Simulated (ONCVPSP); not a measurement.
ONCVPSP 4.0.1 input (lines: element, Z, core and valence counts, functional; n l f; lmax; l rc ep ncon nbas qcut; lloc lpopt rc5 dvloc0; l nproj debl; icmod fcfact rcfact), PBEsol, scalar-relativistic:

```
  Mo 42.00    8    2  -116133      upf
    1    0    2.00
    2    0    2.00
    2    1    6.00
    3    0    2.00
    3    1    6.00
    3    2   10.00
    4    0    2.00
    4    1    6.00
    4    2    5.00
    5    0    1.00
    2
    0    2.95    0.00    3    6    1.90
    1    3.20    0.03    4    9    3.00
    2    1.80    0.00    5    8    5.30
    4    5    1.65    6.00
    0    2    0.70
    1    1    0.60
    2    2    2.10
    3    2.00    1.55
```

In the p channel the program set the typed energies aside and used 0.050 Ha.

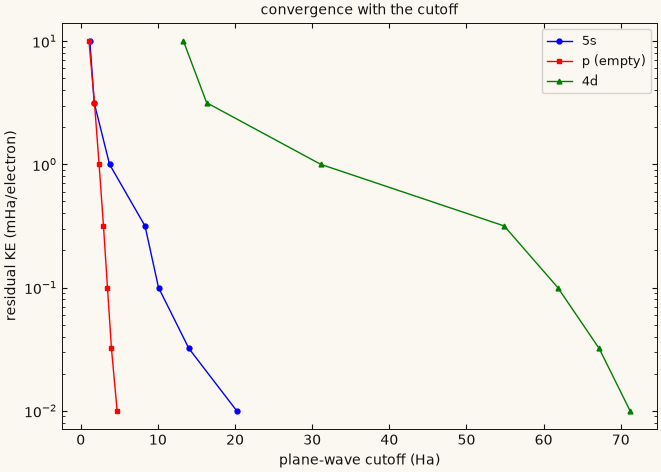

Residual kinetic energy of the pseudo-waves (the first of each channel, and further valence shells) beyond the plane-wave cutoff, as the generator prints it.

Which wave is the hardest at 1 mHa per electron, and which settings govern it?

4d, with rc = 1.80 bohr and qcut = 5.3 1/bohr. The optimisation minimises, but can't always remove, the kinetic energy above qcut²/2 = 14.0 Ha, and a larger rc would as a rule soften the wave at some cost in transferability.

Which cutoffs does the potential need for its occupied states?

31 Ha for 1 mHa and 62 Ha for 0.1 mHa per electron. The first is set by 4d.

At which cutoff does each wave reach 1 mHa per electron?

4d: 31 Ha; 5s: 3.7 Ha; p (empty): 2.4 Ha.

Timing: the ONCVPSP run behind this needed 2.7 s on one thread (processor not recorded).
